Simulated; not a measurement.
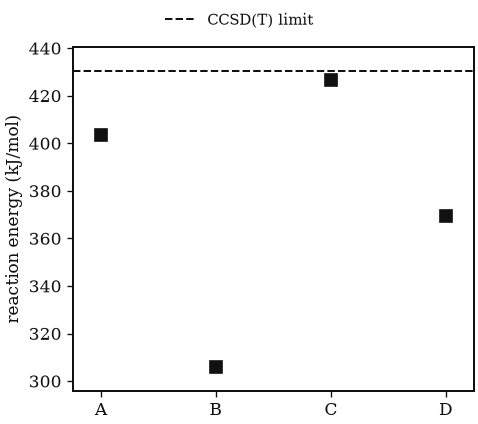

Electronic reaction energy of CH₇NSSi (CN[SiH2]S) → CH₄N (C[NH]) [doublet] + SiH₃S ([SiH2]S) [doublet] (SMILES in brackets) at several levels (functionals in def2-TZVPP unless a basis is named), isolated molecules at PBE0-D4 triple-zeta geometries, minima by their frequencies, no zero-point or thermal terms. The line is frozen-core CCSD(T) at the basis limit (MP2 extrapolated from triple and quadruple zeta, plus CCSD(T) less MP2 in a smaller set). No dispersion term is added to CAM-B3LYP and BLYP. The limit lies 15.0 kJ/mol from CCSD(T)/def2-TZVPP, so the line itself is uncertain by a part of that.

The letters stand for BLYP, CAM-B3LYP, HF/def2-limit and ωB97M-V. Which is which?

Answer. A: CAM-B3LYP (403.4 kJ/mol); B: HF/def2-limit (305.9 kJ/mol); C: ωB97M-V (426.8 kJ/mol); D: BLYP (369.5 kJ/mol).

Note: one conformer of each flexible molecule.
